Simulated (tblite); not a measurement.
Molecular dynamics of C$_{2}$H$_{2}$F$_{3}$NO (part 1 of 2)

System: C$_{2}$H$_{2}$F$_{3}$NO (trifluoroacetamide).
Method: GFN2-xTB Langevin dynamics, gas phase (tblite 0.8.0).

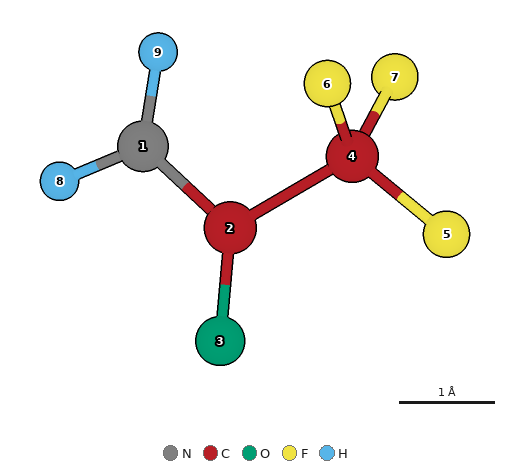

The starting structure (ball-and-stick view, seen at a tilt; atoms are numbered from 1 in the order of the input). Bond lengths as drawn: C–C 1.56 Å, C–F 1.32 to 1.35 Å, C–N 1.34 Å, C–O 1.20 Å and H–N 1.01 Å.

### Results in brief

```json
{"quantity": "outcome", "value": "finished"}
{"quantity": "mean temperature over the second half", "value": "284 K"}
{"quantity": "trajectory", "value": "41 frames kept, 1000 fs"}
{"quantity": "hardware", "value": "1 CPU thread, shared host"}
{"quantity": "wall time", "value": "19 s"}
{"quantity": "peak memory", "value": "0.18 GiB"}
```

### Input file
```
{"job": {"kind": "md", "xc": "GFN2-xTB", "basis": "xTB", "temperature": 200, "steps": 2000, "every": 50}, "charge": 0, "multiplicity": 1}
N      1.264327    -0.452000    -0.166749
C      0.419469     0.580344    -0.030386
O      0.707383     1.743810    -0.011605
C     -1.053018     0.086647     0.121973
F     -1.933988     1.075168     0.097066
F     -1.213280    -0.582390     1.277637
F     -1.377728    -0.777999    -0.858114
H      2.248056    -0.259233    -0.270172
H      0.952340    -1.408353    -0.184829
```

The first line tells a small driver script what to run in tblite; the rest is the geometry in Å.

Run as:
```bash
OMP_NUM_THREADS=1 python <driver script> task.json out
```

### What the program printed
```
t/fs     T/K      E/eV
    0.0   186.1   -720.70715
   25.0    99.0   -720.44422
   50.0   139.4   -720.39708
   75.0   174.1   -720.33888
  100.0   237.1   -720.49727
  125.0   229.1   -720.45881
  150.0   265.6   -720.50136
  175.0   184.6   -720.46304
  200.0   198.4   -720.48117
  225.0   288.8   -720.50689
  250.0   267.2   -720.45005
  275.0   157.9   -720.42892
  300.0   204.9   -720.43745
  325.0   196.0   -720.46667
  350.0   255.2   -720.32449
  375.0   311.7   -720.33143
  400.0   292.2   -720.37162
  425.0   394.1   -720.49668
  450.0   250.5   -720.42351
  475.0   275.3   -720.41401
  500.0   327.4   -720.31325
  525.0   442.5   -720.49514
  550.0   345.1   -720.46877
  575.0   401.7   -720.57685
  600.0   303.5   -720.43117
  625.0   220.4   -720.44940
  650.0   280.7   -720.46463
  675.0   286.8   -720.53372
  700.0   358.4   -720.49612
  725.0   285.8   -720.54108
  750.0   173.4   -720.48750
  775.0   180.2   -720.44124
  800.0   251.6   -720.40266
  825.0   330.0   -720.39309
  850.0   253.5   -720.36845
  875.0   274.6   -720.36192
  900.0   255.8   -720.30984
  925.0   249.0   -720.41884
  950.0   321.9   -720.47256
  975.0   203.8   -720.28305
 1000.0   207.9   -720.37525
```

### Trajectory as extended XYZ (Å, eV, eV/Å), 41 frames, from step=0 to step=40
```
9
Properties=species:S:1:pos:R:3:forces:R:3 step=0 time_fs=0.0 energy=-720.70715 temperature=186.1
N     1.2643   -0.4520   -0.1667    0.0031  -0.0013   0.0046
C     0.4195    0.5803   -0.0304    0.0013   0.0002  -0.0097
O     0.7074    1.7438   -0.0116   -0.0048  -0.0003   0.0003
C    -1.0530    0.0866    0.1220   -0.0001   0.0012   0.0006
F    -1.9340    1.0752    0.0971   -0.0033  -0.0005   0.0053
F    -1.2133   -0.5824    1.2776   -0.0010   0.0006   0.0004
F    -1.3777   -0.7780   -0.8581    0.0051   0.0021  -0.0016
H     2.2481   -0.2592   -0.2702    0.0049  -0.0019   0.0003
H     0.9523   -1.4084   -0.1848   -0.0052  -0.0001  -0.0002
9
Properties=species:S:1:pos:R:3:forces:R:3 step=1 time_fs=25.0 energy=-720.44422 temperature=99.0
N     1.2540   -0.4521   -0.0847    1.1893  -0.0963  -0.7095
C     0.4278    0.5897   -0.0388   -0.8025   1.1263  -0.2825
O     0.7085    1.7607   -0.0238   -0.2701  -0.5842   0.2392
C    -1.0441    0.0553    0.0695   -0.3275   1.4211   1.8283
F    -1.9336    1.0738    0.0804    0.3651  -0.4405   0.1428
F    -1.1369   -0.5897    1.2815   -0.1208   0.3622  -0.6550
F    -1.4557   -0.7856   -0.8322    0.0429  -0.8311  -0.9530
H     2.2189   -0.1829   -0.2778   -0.0912  -0.2371   0.2339
H     0.9208   -1.2060   -0.6534    0.0149  -0.7203   0.1559
9
Properties=species:S:1:pos:R:3:forces:R:3 step=2 time_fs=50.0 energy=-720.39708 temperature=139.4
N     1.2777   -0.4083   -0.1270   -2.3685  -2.3812   0.3479
C     0.4164    0.5983   -0.1034   -1.7017  -1.6677   0.5441
O     0.6325    1.7431   -0.0273    0.8999   3.0458  -0.3805
C    -1.0557    0.0847    0.0831   -0.1463  -0.0420   0.0361
F    -1.9976    1.0412    0.1032    0.6469  -0.4277   0.3603
F    -1.0099   -0.5785    1.2711   -0.6332   0.1855  -0.1268
F    -1.4588   -0.7991   -0.8319    0.0802  -0.2772  -0.1241
H     2.2001   -0.1577   -0.1366    2.6883   0.4064   0.0361
H     0.9803   -1.3512    0.2132    0.5343   1.1582  -0.6930
9
Properties=species:S:1:pos:R:3:forces:R:3 step=3 time_fs=75.0 energy=-720.33888 temperature=174.1
N     1.3082   -0.3325   -0.1058    3.3642   0.6794   0.4168
C     0.4135    0.6262   -0.0617   -1.0472   2.4491  -0.4232
O     0.6684    1.8134   -0.1712   -0.6235  -1.2248   0.1089
C    -1.0593    0.0834    0.1380   -0.1897  -0.5715  -1.7373
F    -2.0347    0.9779    0.1999    0.4346  -0.0945  -0.1531
F    -1.0632   -0.6131    1.2482   -0.1660  -0.6039   0.9795
F    -1.4315   -0.8515   -0.8711    0.6052   1.2943   1.1182
H     2.3242    0.0621    0.0030   -2.1767  -1.0606  -0.4426
H     1.1555   -1.2276    0.2865   -0.2009  -0.8676   0.1329
9
Properties=species:S:1:pos:R:3:forces:R:3 step=4 time_fs=100.0 energy=-720.49727 temperature=237.1
N     1.2873   -0.3244    0.0338    0.1950  -0.0281  -0.1115
C     0.4230    0.6800   -0.1001   -1.3327  -0.8836   0.7026
O     0.6529    1.8292   -0.2814    0.0239   0.6149  -0.0884
C    -1.0314    0.0860    0.1640   -0.3871  -0.7104  -0.8096
F    -2.0252    0.9420    0.2222   -0.0566   0.6544  -0.0149
F    -1.1478   -0.6968    1.2440    0.5479   0.1640   0.3344
F    -1.3458   -0.7739   -0.8621    0.3319   0.3385   0.0179
H     2.2264   -0.1055   -0.1513    1.4613   0.5605  -0.1591
H     1.1274   -1.2862   -0.1440   -0.7836  -0.7101   0.1286
9
Properties=species:S:1:pos:R:3:forces:R:3 step=5 time_fs=125.0 energy=-720.45881 temperature=229.1
N     1.2725   -0.3072    0.0688    1.0313  -3.4473   1.0050
C     0.3886    0.6520   -0.0264   -1.0040   0.2364  -0.5642
O     0.5884    1.7673   -0.3826   -0.0069   1.2387  -0.1155
C    -1.0692    0.0480    0.1384    0.8811   1.3368   0.9729
F    -2.0101    0.9889    0.3009    0.1806  -0.5172  -0.2945
F    -1.1007   -0.7416    1.2262   -0.2971  -0.2842   0.0453
F    -1.2918   -0.6890   -0.9254   -0.6744  -0.4820  -0.5333
H     2.2731   -0.2161   -0.1719   -1.0115   0.1607   0.3259
H     0.9478   -1.2535    0.4612    0.9009   1.7582  -0.8414
9
Properties=species:S:1:pos:R:3:forces:R:3 step=6 time_fs=150.0 energy=-720.50136 temperature=265.6
N     1.2700   -0.3440    0.1435    2.4763   1.4694  -0.4172
C     0.3956    0.6210   -0.0258   -1.0351   1.6637  -0.5783
O     0.5833    1.7605   -0.3827    0.0519  -0.6098   0.3375
C    -1.0516    0.0472    0.1116    0.6377   0.9393   1.6068
F    -1.9699    0.9791    0.3128   -0.2097   0.1449   0.0242
F    -1.1138   -0.7896    1.2026   -0.1391   0.0638  -0.7210
F    -1.3290   -0.5908   -0.9783   -0.6830  -1.2095  -1.0497
H     2.2586   -0.0641    0.1997   -0.5964  -0.3223  -0.1872
H     1.0031   -1.1635    0.5672   -0.5026  -2.1393   0.9849
9
Properties=species:S:1:pos:R:3:forces:R:3 step=7 time_fs=175.0 energy=-720.46304 temperature=184.6
N     1.3457   -0.3366    0.2348   -2.1927  -2.0253  -0.1183
C     0.4388    0.6259   -0.0421   -0.9597  -1.3479   0.4972
O     0.6334    1.7669   -0.2996    0.3601   0.7589  -0.2287
C    -1.0408    0.0830    0.1090   -0.4490  -0.7172   0.0378
F    -1.9269    1.0521    0.3304    0.3246  -0.3225   0.0306
F    -1.1552   -0.8566    1.0885    0.2052   0.6609   0.1285
F    -1.4651   -0.6188   -0.9731    0.3339   0.5409  -0.1571
H     2.2377   -0.1001   -0.0658    1.9473   0.2312  -0.3030
H     1.0865   -1.3811    0.2236    0.4303   2.2211   0.1131
9
Properties=species:S:1:pos:R:3:forces:R:3 step=8 time_fs=200.0 energy=-720.48117 temperature=198.4
N     1.3674   -0.3341    0.1398    1.2765   1.4237  -0.1928
C     0.3946    0.5623   -0.0141    0.7352   2.0057  -0.2400
O     0.6377    1.7517   -0.1582   -0.6769  -1.1871  -0.0260
C    -1.0526    0.0499    0.0885   -0.6288  -0.3110  -1.1232
F    -1.8618    1.0802    0.3263   -0.0182  -0.5301  -0.1163
F    -1.1524   -0.8271    1.0882   -0.1899  -0.1008   0.0744
F    -1.5293   -0.6197   -1.0524    0.6854   0.9041   1.3668
H     2.3121    0.0634    0.2667   -0.7439  -0.2949  -0.2646
H     1.2405   -1.2360    0.4640   -0.4395  -1.9096   0.5217
9
Properties=species:S:1:pos:R:3:forces:R:3 step=9 time_fs=225.0 energy=-720.50689 temperature=288.8
N     1.3349   -0.3996    0.0914    0.5645  -0.1739  -0.0938
C     0.4018    0.5665   -0.0484    0.5780  -0.9141   0.7723
O     0.5571    1.7352   -0.1489    0.6842   1.5476  -0.4364
C    -1.0463    0.0562    0.1219    0.1865  -0.5066  -1.1160
F    -1.8517    1.0697    0.3188   -0.4685   0.1582   0.3586
F    -1.1312   -0.8152    1.1365   -0.3925  -0.1020  -0.2300
F    -1.4648   -0.5441   -1.0431    0.1091  -0.1134   0.8712
H     2.3752   -0.2405    0.0952   -1.7581  -0.0480  -0.0943
H     0.9745   -1.3406    0.2155    0.4969   0.1521  -0.0317
9
Properties=species:S:1:pos:R:3:forces:R:3 step=10 time_fs=250.0 energy=-720.45005 temperature=267.2
N     1.2230   -0.4576    0.0283   -3.7693  -0.9335   0.6389
C     0.3862    0.6373   -0.0219    1.4302  -1.7713  -0.2412
O     0.7240    1.7567   -0.2454   -0.1111   0.5683   0.0658
C    -1.0510    0.1223    0.0980   -0.1511  -0.5347   1.4777
F    -1.9309    1.0635    0.3763   -0.2202  -0.0311  -0.1002
F    -1.1278   -0.8325    1.1101    0.0148   0.8172  -0.1543
F    -1.4145   -0.5742   -0.9512   -0.4038  -0.0382  -1.0908
H     2.1770   -0.3570    0.0289    2.3123   0.3199  -0.0447
H     0.8091   -1.3903    0.3239    0.8982   1.6034  -0.5513
9
Properties=species:S:1:pos:R:3:forces:R:3 step=11 time_fs=275.0 energy=-720.42892 temperature=157.9
N     1.2006   -0.4829    0.0213    1.5944   1.9132  -0.4556
C     0.4232    0.6248   -0.0539    0.8111   0.6433  -0.5345
O     0.8419    1.7536   -0.2699   -1.2758  -1.9706   0.5630
C    -1.0792    0.1183    0.0806    0.3441   0.5719   2.4224
F    -2.0084    1.0280    0.4218    0.5055  -0.2139  -0.7718
F    -1.1380   -0.7699    1.1646    0.2616   0.4631  -0.9579
F    -1.4224   -0.5668   -0.9720   -0.4650  -0.2242  -0.7014
H     2.2170   -0.3860   -0.1491   -0.9272   0.1751   0.2100
H     0.9042   -1.4074    0.0900   -0.8488  -1.3579   0.2258
9
Properties=species:S:1:pos:R:3:forces:R:3 step=12 time_fs=300.0 energy=-720.43745 temperature=204.9
N     1.2007   -0.5278   -0.0590   -2.1330   0.1900  -0.0032
C     0.3979    0.6028   -0.0969    0.9401  -1.6943   0.9403
O     0.7617    1.7285   -0.2086    0.1060   0.2971  -0.2166
C    -1.0385    0.1041    0.1740   -0.8909   1.2550  -1.0304
F    -2.0295    1.0014    0.3861    0.7634  -0.0145   0.0596
F    -1.0721   -0.7227    1.1905   -0.1258  -0.8181   0.3776
F    -1.4046   -0.5018   -0.9761   -0.2135  -0.7018   0.1604
H     2.1568   -0.4414   -0.2045    1.7581   0.4613  -0.3230
H     0.8912   -1.5091   -0.0370   -0.2044   1.0253   0.0353
9
Properties=species:S:1:pos:R:3:forces:R:3 step=13 time_fs=325.0 energy=-720.46667 temperature=196.0
N     1.2821   -0.4431   -0.1332   -0.4639  -1.4525   0.2960
C     0.3904    0.5636   -0.0048    1.2260   0.6660  -1.2280
O     0.6824    1.7087   -0.2312   -0.1105   0.2814   0.3915
C    -1.0377    0.0997    0.2023   -1.5309   0.0824  -1.0043
F    -2.0061    1.0495    0.3813    1.3251  -0.9079   0.1736
F    -1.0640   -0.7694    1.2031   -0.5996  -0.2556   0.0338
F    -1.4375   -0.5329   -0.9748    0.3535   0.1416   1.2166
H     2.2411   -0.2577   -0.3878   -0.1587   0.3359   0.0600
H     1.0578   -1.4524   -0.0638   -0.0410   1.1085   0.0609
9
Properties=species:S:1:pos:R:3:forces:R:3 step=14 time_fs=350.0 energy=-720.32449 temperature=255.2
N     1.3015   -0.4096   -0.1361    2.6623   3.1791  -1.4176
C     0.4258    0.6268   -0.1290    0.3987  -0.7766   0.8531
O     0.6396    1.7910   -0.2735   -0.0532   0.0401  -0.3271
C    -1.0018    0.0712    0.1533   -1.8468  -0.3689   0.4091
F    -1.8632    1.0653    0.4586    0.4933  -0.4147  -0.5180
F    -1.2028   -0.8332    1.1795    1.0117   0.6754  -0.5091
F    -1.4722   -0.6161   -0.9162    0.2108   0.6042   0.1544
H     2.3544   -0.2116   -0.1642   -1.9914  -0.0688  -0.1640
H     1.1015   -1.1782    0.3776   -0.8854  -2.8699   1.5193
9
Properties=species:S:1:pos:R:3:forces:R:3 step=15 time_fs=375.0 energy=-720.33143 temperature=311.7
N     1.3587   -0.3193    0.0506   -2.8258  -4.1413   1.2474
C     0.3882    0.5810   -0.0901    0.4327  -0.4780  -0.4502
O     0.6053    1.7153   -0.3909   -0.1838   0.9300  -0.1313
C    -1.0390    0.0611    0.0885   -0.8434  -0.7084   1.6334
F    -1.8099    1.1048    0.4009   -0.2009  -0.4815  -0.3336
F    -1.1243   -0.8080    1.1966    0.2598   0.8162  -1.0085
F    -1.5718   -0.6505   -0.9086    0.2455   0.5063   0.0828
H     2.2531   -0.0089    0.0093    3.0351   1.0320  -0.1896
H     1.2239   -1.3479    0.4018    0.0807   2.5247  -0.8503
9
Properties=species:S:1:pos:R:3:forces:R:3 step=16 time_fs=400.0 energy=-720.37162 temperature=292.2
N     1.3287   -0.4065    0.2081    2.5419   3.1865  -1.6716
C     0.4395    0.5552   -0.1379   -0.8988   0.2826  -0.2119
O     0.5262    1.6915   -0.5376    1.1406  -0.8371   0.2040
C    -1.0335    0.0750    0.1276    0.2932   0.0233   0.7664
F    -1.8535    1.1066    0.3017    0.1701  -0.0312   0.5098
F    -1.0031   -0.7166    1.2345   -0.5508   0.2319  -0.0340
F    -1.5914   -0.6376   -0.8287    0.0421  -0.7170  -0.7086
H     2.3546   -0.2763   -0.0927   -2.0443  -0.1342   0.7182
H     1.0435   -1.3134    0.3572   -0.6940  -2.0047   0.4277
9
Properties=species:S:1:pos:R:3:forces:R:3 step=17 time_fs=425.0 energy=-720.49668 temperature=394.1
N     1.3115   -0.3322    0.1063   -1.0178  -2.3066   1.8356
C     0.3828    0.5760   -0.1705    0.0638  -0.6475   0.0478
O     0.6576    1.6232   -0.6584   -0.7387   1.2189  -0.5788
C    -1.0818    0.0469    0.1770    1.1523   0.8904  -0.6604
F    -1.8419    1.1219    0.3209   -0.6443  -0.1757   0.1587
F    -1.0606   -0.6494    1.3215   -0.2731  -0.0626  -0.0771
F    -1.5737   -0.7348   -0.7996    0.0204   0.1710   0.4427
H     2.2663   -0.1036    0.0192    0.9638   0.3395  -0.1748
H     1.0706   -1.0577    0.8170    0.4735   0.5728  -0.9936
9
Properties=species:S:1:pos:R:3:forces:R:3 step=18 time_fs=450.0 energy=-720.42351 temperature=250.5
N     1.3590   -0.3923    0.1340   -2.1603  -1.9014   0.0469
C     0.4277    0.5159   -0.2394   -0.1125   0.5357   0.6420
O     0.6072    1.5678   -0.7799    0.2028   0.1520  -0.1741
C    -1.0223    0.1271    0.2290   -0.5904  -0.1720  -1.3251
F    -1.8948    1.1230    0.3854    0.4007   0.2190  -0.7212
F    -1.1311   -0.5416    1.3375    0.5779  -1.0422   1.3987
F    -1.5044   -0.7364   -0.7409    0.0482   0.5824   0.2967
H     2.2720   -0.3392   -0.2492    0.6861   0.1855  -0.2891
H     0.9583   -1.3692    0.2363    0.9475   1.4410   0.1253
9
Properties=species:S:1:pos:R:3:forces:R:3 step=19 time_fs=475.0 energy=-720.41401 temperature=275.3
N     1.2323   -0.4659    0.0062    3.5605   1.6622  -1.9603
C     0.3939    0.5356   -0.1867   -0.2127   0.3605  -0.6055
O     0.5901    1.5032   -0.8709   -0.0685   0.1504   0.3670
C    -1.0115    0.1329    0.2778   -1.0241   0.0108  -0.0396
F    -1.8481    1.1733    0.3279    0.1556  -0.3870   0.3302
F    -1.0973   -0.5664    1.4529    0.1347   0.6035  -0.9138
F    -1.4704   -0.6801   -0.7079   -0.1158  -0.0483   0.5109
H     2.2392   -0.3026   -0.3322   -1.9011  -0.3443   0.5683
H     1.1193   -1.1833    0.6249   -0.5285  -2.0078   1.7427
9
Properties=species:S:1:pos:R:3:forces:R:3 step=20 time_fs=500.0 energy=-720.31325 temperature=327.4
N     1.2636   -0.5376   -0.0552   -1.4955  -1.5990   1.9658
C     0.4211    0.4778   -0.2765   -1.3284  -1.2999   1.3440
O     0.5239    1.5189   -0.8208    1.3118   1.3507  -1.1591
C    -0.9969    0.1274    0.2127   -0.6983   0.5373   1.9889
F    -1.7966    1.2037    0.3714    0.4965  -0.3090  -0.1303
F    -1.0263   -0.5123    1.4320    0.2141   0.1773  -0.4396
F    -1.5816   -0.6702   -0.6254   -0.7256  -1.0204  -1.0365
H     2.1454   -0.4239   -0.4229    2.3171   0.1246  -0.7597
H     1.1424   -1.3416    0.6696   -0.0915   2.0384  -1.7735
```
